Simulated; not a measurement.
## WH$_{4}$SOF$_{4}$: molecular dynamics (part 1 of 3)

WH$_{4}$SOF$_{4}$, computed with RKS BHLYP/def2-SVP.

It belongs to a series of runs on one base structure; here: dynamics from the highest image of the converged band.

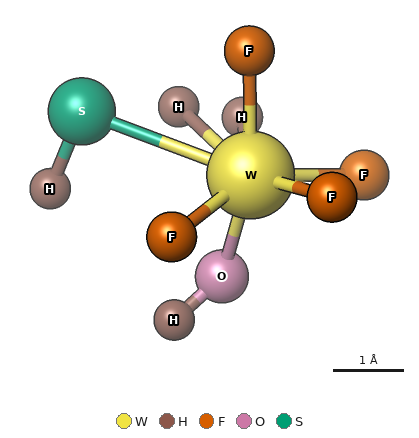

Figure 1. The structure as given in the input (ball-and-stick view, seen at a tilt). Sticks mark near contacts. Bond lengths as drawn: F–W 1.85 to 1.88 Å, H–O 0.96 Å, H–S 1.34 Å, H–W 1.84 to 2.06 Å, O–W 1.87 Å and S–W 2.66 Å.

The input:
```yaml
crystal:
  periodic: [false, false, false]
  atoms:
    - { symbol: W, position_ang: [0.114475, 0.159029, -0.079352] }
    - { symbol: H, position_ang: [-0.515017, 0.574152, 1.596391] }
    - { symbol: F, position_ang: [1.764814, -0.170449, -0.906199] }
    - { symbol: F, position_ang: [-0.197054, 1.977736, -0.244234] }
    - { symbol: F, position_ang: [-1.65667, -0.388022, 0.168198] }
    - { symbol: O, position_ang: [0.542727, -1.407186, 0.843669] }
    - { symbol: H, position_ang: [1.411609, -1.808021, 0.776195] }
    - { symbol: F, position_ang: [-0.426438, -0.040172, -1.836903] }
    - { symbol: S, position_ang: [1.894876, 1.370992, 1.477974] }
    - { symbol: H, position_ang: [2.420968, 0.262011, 2.018281] }
    - { symbol: H, position_ang: [0.32521, 0.938931, 1.813982] }
basis:
  gaussian: { orbitals: def2-SVP }
hamiltonian:
  xc: { name: BHLYP }
md:
  timestep: 0.5
  n_steps: 200
  ensemble: nve
  temperature: 300.0
  initial_velocities: maxwell_boltzmann
  seed: 8599
```

Command:
```bash
dft run input.yaml --threads 4 --pin off --max-ram 5120MiB --backend cpu --events-out ev --progress --plain --runs-dir out
```

Output:
```
Engine: dft, aarch64-unknown-linux-gnu
Functional definition: BHLYP
  parameter a = 0.5
  exchange = (1 - a)*b88_x + a*exact_x
  correlation = lyp_c
1449 factors; integrals over basis functions are off by at most 3.9e-4 eV
mean field evaluation 1: about -25608.3447 eV, gradient 8.5e1 eV
mean field evaluation 2: about -25554.4051 eV, gradient 2.0e2 eV
mean field evaluation 4: about -25621.3289 eV, gradient 8.3e0 eV
mean field evaluation 8: about -25621.6985 eV, gradient 1.1e0 eV
mean field evaluation 16: about -25621.7011 eV, gradient 8.6e-4 eV
mean field -25621.70109236 eV, -941.5801481316 hartree, gradient 1.9e-5 eV, S^2 0.000000; 0 other end points of the search recorded, 0 dependent functions left out
the calculation of the forces begins
reference -25621.70131105 eV, -941.5801561680 hartree; 39, 39 occupied and 101, 101 virtual orbitals, 1449 factors
md step     0: t =     0.00 fs  T =   300.0 K  F+E_penalty+E_count = -25621.70109236 eV  E_kin = 0.349002 eV  conserved = -25621.35209037 eV  (36 SCF iters)
these checks for a lower state are left out or cut short: starts, cluster_reference, orbital_swaps, neighbouring_geometries, increment
1449 factors; integrals over basis functions are off by at most 3.4e-4 eV
mean field -25621.69537877 eV, -941.5799381609 hartree, gradient 3.4e-5 eV, S^2 0.000000; 0 other end points of the search recorded, 0 dependent functions left out
the calculation of the forces begins
reference -25621.69559740 eV, -941.5799461954 hartree; 39, 39 occupied and 101, 101 virtual orbitals, 1449 factors
md step     1: t =     0.50 fs  T =   295.2 K  F+E_penalty+E_count = -25621.69537877 eV  E_kin = 0.343390 eV  conserved = -25621.35198850 eV  (41 SCF iters)
[... from here on the SCF iterations and repeated set-up lines of each step are left out, up to the last step ...]
md step     2: t =     1.00 fs  T =   282.8 K  F+E_penalty+E_count = -25621.68063782 eV  E_kin = 0.329029 eV  conserved = -25621.35160931 eV  (40 SCF iters)
md step     3: t =     1.50 fs  T =   267.9 K  F+E_penalty+E_count = -25621.66281287 eV  E_kin = 0.311648 eV  conserved = -25621.35116458 eV  (41 SCF iters)
md step     4: t =     2.00 fs  T =   256.0 K  F+E_penalty+E_count = -25621.64872816 eV  E_kin = 0.297780 eV  conserved = -25621.35094842 eV  (41 SCF iters)
md step     5: t =     2.50 fs  T =   249.8 K  F+E_penalty+E_count = -25621.64170226 eV  E_kin = 0.290606 eV  conserved = -25621.35109604 eV  (41 SCF iters)
md step     6: t =     3.00 fs  T =   247.7 K  F+E_penalty+E_count = -25621.63957212 eV  E_kin = 0.288115 eV  conserved = -25621.35145682 eV  (40 SCF iters)
md step     7: t =     3.50 fs  T =   245.1 K  F+E_penalty+E_count = -25621.63687629 eV  E_kin = 0.285130 eV  conserved = -25621.35174615 eV  (41 SCF iters)
md step     8: t =     4.00 fs  T =   238.4 K  F+E_penalty+E_count = -25621.62907799 eV  E_kin = 0.277293 eV  conserved = -25621.35178506 eV  (41 SCF iters)
md step     9: t =     4.50 fs  T =   226.7 K  F+E_penalty+E_count = -25621.61536684 eV  E_kin = 0.263781 eV  conserved = -25621.35158619 eV  (41 SCF iters)
md step    10: t =     5.00 fs  T =   212.6 K  F+E_penalty+E_count = -25621.59862522 eV  E_kin = 0.247344 eV  conserved = -25621.35128084 eV  (41 SCF iters)
md step    11: t =     5.50 fs  T =   199.8 K  F+E_penalty+E_count = -25621.58350277 eV  E_kin = 0.232490 eV  conserved = -25621.35101314 eV  (40 SCF iters)
md step    12: t =     6.00 fs  T =   191.9 K  F+E_penalty+E_count = -25621.57416470 eV  E_kin = 0.223283 eV  conserved = -25621.35088185 eV  (40 SCF iters)
md step    13: t =     6.50 fs  T =   190.6 K  F+E_penalty+E_count = -25621.57267108 eV  E_kin = 0.221741 eV  conserved = -25621.35092985 eV  (40 SCF iters)
md step    14: t =     7.00 fs  T =   195.2 K  F+E_penalty+E_count = -25621.57825878 eV  E_kin = 0.227113 eV  conserved = -25621.35114597 eV  (40 SCF iters)
md step    15: t =     7.50 fs  T =   202.9 K  F+E_penalty+E_count = -25621.58752953 eV  E_kin = 0.236064 eV  conserved = -25621.35146504 eV  (40 SCF iters)
md step    16: t =     8.00 fs  T =   209.5 K  F+E_penalty+E_count = -25621.59553576 eV  E_kin = 0.243768 eV  conserved = -25621.35176808 eV  (40 SCF iters)
md step    17: t =     8.50 fs  T =   211.3 K  F+E_penalty+E_count = -25621.59770469 eV  E_kin = 0.245800 eV  conserved = -25621.35190456 eV  (35 SCF iters)
md step    18: t =     9.00 fs  T =   206.6 K  F+E_penalty+E_count = -25621.59215901 eV  E_kin = 0.240393 eV  conserved = -25621.35176618 eV  (41 SCF iters)
md step    19: t =     9.50 fs  T =   197.6 K  F+E_penalty+E_count = -25621.58126742 eV  E_kin = 0.229876 eV  conserved = -25621.35139161 eV  (40 SCF iters)
md step    20: t =    10.00 fs  T =   189.0 K  F+E_penalty+E_count = -25621.57088954 eV  E_kin = 0.219882 eV  conserved = -25621.35100789 eV  (40 SCF iters)
md step    21: t =    10.50 fs  T =   185.7 K  F+E_penalty+E_count = -25621.56687605 eV  E_kin = 0.215982 eV  conserved = -25621.35089392 eV  (40 SCF iters)
md step    22: t =    11.00 fs  T =   188.9 K  F+E_penalty+E_count = -25621.57093146 eV  E_kin = 0.219792 eV  conserved = -25621.35113966 eV  (41 SCF iters)
md step    23: t =    11.50 fs  T =   195.8 K  F+E_penalty+E_count = -25621.57929558 eV  E_kin = 0.227735 eV  conserved = -25621.35156064 eV  (41 SCF iters)
md step    24: t =    12.00 fs  T =   200.8 K  F+E_penalty+E_count = -25621.58545500 eV  E_kin = 0.233585 eV  conserved = -25621.35187033 eV  (42 SCF iters)
md step    25: t =    12.50 fs  T =   199.9 K  F+E_penalty+E_count = -25621.58443905 eV  E_kin = 0.232532 eV  conserved = -25621.35190663 eV  (42 SCF iters)
md step    26: t =    13.00 fs  T =   192.3 K  F+E_penalty+E_count = -25621.57539807 eV  E_kin = 0.223703 eV  conserved = -25621.35169549 eV  (41 SCF iters)
md step    27: t =    13.50 fs  T =   180.5 K  F+E_penalty+E_count = -25621.56137238 eV  E_kin = 0.210002 eV  conserved = -25621.35137003 eV  (41 SCF iters)
md step    28: t =    14.00 fs  T =   168.7 K  F+E_penalty+E_count = -25621.54732184 eV  E_kin = 0.196251 eV  conserved = -25621.35107115 eV  (42 SCF iters)
md step    29: t =    14.50 fs  T =   160.8 K  F+E_penalty+E_count = -25621.53790750 eV  E_kin = 0.187010 eV  conserved = -25621.35089732 eV  (42 SCF iters)
md step    30: t =    15.00 fs  T =   159.0 K  F+E_penalty+E_count = -25621.53587250 eV  E_kin = 0.184976 eV  conserved = -25621.35089620 eV  (42 SCF iters)
md step    31: t =    15.50 fs  T =   163.5 K  F+E_penalty+E_count = -25621.54124384 eV  E_kin = 0.190178 eV  conserved = -25621.35106585 eV  (42 SCF iters)
md step    32: t =    16.00 fs  T =   171.9 K  F+E_penalty+E_count = -25621.55137261 eV  E_kin = 0.200022 eV  conserved = -25621.35135046 eV  (42 SCF iters)
md step    33: t =    16.50 fs  T =   180.7 K  F+E_penalty+E_count = -25621.56187409 eV  E_kin = 0.210239 eV  conserved = -25621.35163493 eV  (42 SCF iters)
md step    34: t =    17.00 fs  T =   186.3 K  F+E_penalty+E_count = -25621.56848613 eV  E_kin = 0.216720 eV  conserved = -25621.35176571 eV  (37 SCF iters)
md step    35: t =    17.50 fs  T =   187.2 K  F+E_penalty+E_count = -25621.56941639 eV  E_kin = 0.217784 eV  conserved = -25621.35163230 eV  (42 SCF iters)
md step    36: t =    18.00 fs  T =   185.4 K  F+E_penalty+E_count = -25621.56691742 eV  E_kin = 0.215639 eV  conserved = -25621.35127820 eV  (42 SCF iters)
md step    37: t =    18.50 fs  T =   185.3 K  F+E_penalty+E_count = -25621.56647290 eV  E_kin = 0.215537 eV  conserved = -25621.35093589 eV  (42 SCF iters)
md step    38: t =    19.00 fs  T =   191.2 K  F+E_penalty+E_count = -25621.57325428 eV  E_kin = 0.222381 eV  conserved = -25621.35087342 eV  (42 SCF iters)
md step    39: t =    19.50 fs  T =   203.7 K  F+E_penalty+E_count = -25621.58817920 eV  E_kin = 0.237027 eV  conserved = -25621.35115252 eV  (42 SCF iters)
md step    40: t =    20.00 fs  T =   219.6 K  F+E_penalty+E_count = -25621.60701297 eV  E_kin = 0.255443 eV  conserved = -25621.35156994 eV  (42 SCF iters)
md step    41: t =    20.50 fs  T =   233.4 K  F+E_penalty+E_count = -25621.62334734 eV  E_kin = 0.271497 eV  conserved = -25621.35185028 eV  (42 SCF iters)
md step    42: t =    21.00 fs  T =   241.4 K  F+E_penalty+E_count = -25621.63271960 eV  E_kin = 0.280858 eV  conserved = -25621.35186176 eV  (42 SCF iters)
md step    43: t =    21.50 fs  T =   243.3 K  F+E_penalty+E_count = -25621.63472015 eV  E_kin = 0.283064 eV  conserved = -25621.35165579 eV  (42 SCF iters)
md step    44: t =    22.00 fs  T =   241.5 K  F+E_penalty+E_count = -25621.63236244 eV  E_kin = 0.280992 eV  conserved = -25621.35137059 eV  (42 SCF iters)
md step    45: t =    22.50 fs  T =   239.7 K  F+E_penalty+E_count = -25621.63000721 eV  E_kin = 0.278872 eV  conserved = -25621.35113558 eV  (42 SCF iters)
md step    46: t =    23.00 fs  T =   240.9 K  F+E_penalty+E_count = -25621.63130985 eV  E_kin = 0.280279 eV  conserved = -25621.35103036 eV  (42 SCF iters)
md step    47: t =    23.50 fs  T =   246.5 K  F+E_penalty+E_count = -25621.63790306 eV  E_kin = 0.286820 eV  conserved = -25621.35108317 eV  (42 SCF iters)
md step    48: t =    24.00 fs  T =   255.8 K  F+E_penalty+E_count = -25621.64890311 eV  E_kin = 0.297623 eV  conserved = -25621.35128032 eV  (42 SCF iters)
md step    49: t =    24.50 fs  T =   266.1 K  F+E_penalty+E_count = -25621.66116017 eV  E_kin = 0.309600 eV  conserved = -25621.35155987 eV  (42 SCF iters)
md step    50: t =    25.00 fs  T =   273.8 K  F+E_penalty+E_count = -25621.67031613 eV  E_kin = 0.318513 eV  conserved = -25621.35180322 eV  (41 SCF iters)
md step    51: t =    25.50 fs  T =   275.8 K  F+E_penalty+E_count = -25621.67272088 eV  E_kin = 0.320862 eV  conserved = -25621.35185902 eV  (41 SCF iters)
md step    52: t =    26.00 fs  T =   271.7 K  F+E_penalty+E_count = -25621.66773056 eV  E_kin = 0.316096 eV  conserved = -25621.35163468 eV  (37 SCF iters)
md step    53: t =    26.50 fs  T =   264.5 K  F+E_penalty+E_count = -25621.65897162 eV  E_kin = 0.307757 eV  conserved = -25621.35121460 eV  (41 SCF iters)
md step    54: t =    27.00 fs  T =   259.6 K  F+E_penalty+E_count = -25621.65291251 eV  E_kin = 0.302046 eV  conserved = -25621.35086681 eV  (41 SCF iters)
md step    55: t =    27.50 fs  T =   261.3 K  F+E_penalty+E_count = -25621.65482155 eV  E_kin = 0.303975 eV  conserved = -25621.35084674 eV  (41 SCF iters)
md step    56: t =    28.00 fs  T =   269.8 K  F+E_penalty+E_count = -25621.66502446 eV  E_kin = 0.313865 eV  conserved = -25621.35115947 eV  (42 SCF iters)
md step    57: t =    28.50 fs  T =   281.3 K  F+E_penalty+E_count = -25621.67882020 eV  E_kin = 0.327261 eV  conserved = -25621.35155961 eV  (41 SCF iters)
md step    58: t =    29.00 fs  T =   290.8 K  F+E_penalty+E_count = -25621.69006726 eV  E_kin = 0.338284 eV  conserved = -25621.35178312 eV  (42 SCF iters)
md step    59: t =    29.50 fs  T =   295.2 K  F+E_penalty+E_count = -25621.69516819 eV  E_kin = 0.343431 eV  conserved = -25621.35173728 eV  (41 SCF iters)
md step    60: t =    30.00 fs  T =   295.0 K  F+E_penalty+E_count = -25621.69463368 eV  E_kin = 0.343138 eV  conserved = -25621.35149604 eV  (41 SCF iters)
md step    61: t =    30.50 fs  T =   293.0 K  F+E_penalty+E_count = -25621.69209426 eV  E_kin = 0.340898 eV  conserved = -25621.35119645 eV  (41 SCF iters)
md step    62: t =    31.00 fs  T =   293.3 K  F+E_penalty+E_count = -25621.69221050 eV  E_kin = 0.341251 eV  conserved = -25621.35095934 eV  (41 SCF iters)
md step    63: t =    31.50 fs  T =   299.0 K  F+E_penalty+E_count = -25621.69872259 eV  E_kin = 0.347857 eV  conserved = -25621.35086545 eV  (41 SCF iters)
md step    64: t =    32.00 fs  T =   311.3 K  F+E_penalty+E_count = -25621.71310053 eV  E_kin = 0.362143 eV  conserved = -25621.35095714 eV  (42 SCF iters)
md step    65: t =    32.50 fs  T =   328.9 K  F+E_penalty+E_count = -25621.73387872 eV  E_kin = 0.382656 eV  conserved = -25621.35122232 eV  (41 SCF iters)
md step    66: t =    33.00 fs  T =   348.4 K  F+E_penalty+E_count = -25621.75690526 eV  E_kin = 0.405334 eV  conserved = -25621.35157138 eV  (41 SCF iters)
md step    67: t =    33.50 fs  T =   365.3 K  F+E_penalty+E_count = -25621.77683512 eV  E_kin = 0.425000 eV  conserved = -25621.35183508 eV  (41 SCF iters)
md step    68: t =    34.00 fs  T =   376.5 K  F+E_penalty+E_count = -25621.78978307 eV  E_kin = 0.437949 eV  conserved = -25621.35183377 eV  (41 SCF iters)
md step    69: t =    34.50 fs  T =   382.1 K  F+E_penalty+E_count = -25621.79600399 eV  E_kin = 0.444491 eV  conserved = -25621.35151295 eV  (41 SCF iters)
md step    70: t =    35.00 fs  T =   386.4 K  F+E_penalty+E_count = -25621.80056538 eV  E_kin = 0.449519 eV  conserved = -25621.35104680 eV  (37 SCF iters)
md step    71: t =    35.50 fs  T =   395.3 K  F+E_penalty+E_count = -25621.81059310 eV  E_kin = 0.459829 eV  conserved = -25621.35076398 eV  (41 SCF iters)
md step    72: t =    36.00 fs  T =   412.2 K  F+E_penalty+E_count = -25621.83037150 eV  E_kin = 0.479493 eV  conserved = -25621.35087892 eV  (41 SCF iters)
md step    73: t =    36.50 fs  T =   435.7 K  F+E_penalty+E_count = -25621.85818923 eV  E_kin = 0.506894 eV  conserved = -25621.35129543 eV  (41 SCF iters)
md step    74: t =    37.00 fs  T =   460.7 K  F+E_penalty+E_count = -25621.88771479 eV  E_kin = 0.536004 eV  conserved = -25621.35171070 eV  (41 SCF iters)
md step    75: t =    37.50 fs  T =   481.9 K  F+E_penalty+E_count = -25621.91247444 eV  E_kin = 0.560595 eV  conserved = -25621.35187941 eV  (41 SCF iters)
md step    76: t =    38.00 fs  T =   496.7 K  F+E_penalty+E_count = -25621.92963682 eV  E_kin = 0.577883 eV  conserved = -25621.35175424 eV  (42 SCF iters)
md step    77: t =    38.50 fs  T =   506.7 K  F+E_penalty+E_count = -25621.94090349 eV  E_kin = 0.589461 eV  conserved = -25621.35144282 eV  (42 SCF iters)
md step    78: t =    39.00 fs  T =   515.6 K  F+E_penalty+E_count = -25621.95096583 eV  E_kin = 0.599860 eV  conserved = -25621.35110627 eV  (42 SCF iters)
md step    79: t =    39.50 fs  T =   527.9 K  F+E_penalty+E_count = -25621.96501032 eV  E_kin = 0.614122 eV  conserved = -25621.35088831 eV  (42 SCF iters)
md step    80: t =    40.00 fs  T =   546.3 K  F+E_penalty+E_count = -25621.98641120 eV  E_kin = 0.635530 eV  conserved = -25621.35088114 eV  (42 SCF iters)
md step    81: t =    40.50 fs  T =   570.9 K  F+E_penalty+E_count = -25622.01525449 eV  E_kin = 0.664156 eV  conserved = -25621.35109868 eV  (42 SCF iters)
md step    82: t =    41.00 fs  T =   598.9 K  F+E_penalty+E_count = -25622.04813923 eV  E_kin = 0.696677 eV  conserved = -25621.35146199 eV  (42 SCF iters)
md step    83: t =    41.50 fs  T =   625.5 K  F+E_penalty+E_count = -25622.07947157 eV  E_kin = 0.727661 eV  conserved = -25621.35181072 eV  (42 SCF iters)
md step    84: t =    42.00 fs  T =   646.5 K  F+E_penalty+E_count = -25622.10401587 eV  E_kin = 0.752061 eV  conserved = -25621.35195504 eV  (42 SCF iters)
md step    85: t =    42.50 fs  T =   660.2 K  F+E_penalty+E_count = -25622.11981611 eV  E_kin = 0.768044 eV  conserved = -25621.35177235 eV  (42 SCF iters)
md step    86: t =    43.00 fs  T =   669.3 K  F+E_penalty+E_count = -25622.12993576 eV  E_kin = 0.778609 eV  conserved = -25621.35132686 eV  (42 SCF iters)
md step    87: t =    43.50 fs  T =   679.4 K  F+E_penalty+E_count = -25622.14131722 eV  E_kin = 0.790422 eV  conserved = -25621.35089493 eV  (42 SCF iters)
md step    88: t =    44.00 fs  T =   696.1 K  F+E_penalty+E_count = -25622.16054040 eV  E_kin = 0.809746 eV  conserved = -25621.35079415 eV  (37 SCF iters)
md step    89: t =    44.50 fs  T =   720.4 K  F+E_penalty+E_count = -25622.18911946 eV  E_kin = 0.838012 eV  conserved = -25621.35110744 eV  (42 SCF iters)
```

The BHLYP/def2-SVP dynamics run behind this (11 atoms in its input) took 12 min (wall time) on 4 threads of Arm Neoverse V1, with a peak memory of 0.44 GiB. The host was shared, so the time is rough. The program was a development build.
